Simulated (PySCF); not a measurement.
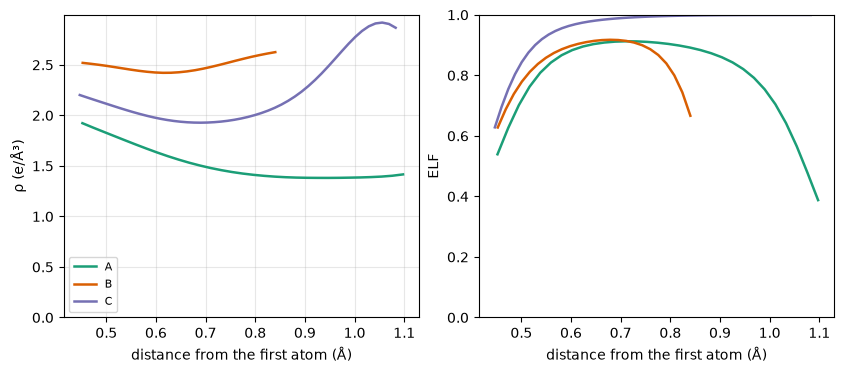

Figure 1: C₄H₅S (SMILES C/C=[C]\C=S) (doublet). Electron density and ELF along straight lines between neighbouring atoms. The curves leave out the atomic cores.

Geometry: GFN2-xTB.

Computed with UKS B3LYP, pcH-1 on C H S, non-relativistic, mean-field spin-orbit, GIAO in PySCF 2.14.0, density-fitted response routines.

```xyz
10

C    -1.5673   -0.2543   -0.3712
C    -0.4675    0.5812    0.2131
C     0.7924    0.2985    0.1478
C     2.0626   -0.0375    0.1288
S     2.8009   -0.9800    1.3660
H    -2.2613   -0.5453    0.4161
H    -2.1185    0.3243   -1.1115
H    -1.1674   -1.1485   -0.8409
H    -0.7852    1.4950    0.7034
H     2.7202    0.2712   -0.6740
```

### Which curve belongs to which contact (C–C, C–H and C–S)? The first atom named is at distance zero.

Curve A: C–S (1.72 Å): ρ is about 1.4 e/Å³ halfway; the ELF peaks at about 0.90 between the atoms; a covalent bond. Curve B: C–C (1.29 Å): ρ at the midpoint is about 2.4 e/Å³; the ELF peaks at about 0.90 between the atoms (a multiple bond). Curve C: C–H (1.08 Å): ρ at the midpoint is about 2.1 e/Å³; the ELF climbs to about 1 towards the hydrogen, as it does in any bond to H: an ordinary covalent bond to hydrogen.

Time and hardware: the PySCF run behind this (10 atoms in its input) took 22 s on one thread of Arm Neoverse V1, with a peak memory of 0.7 GiB. The host was shared with other jobs.
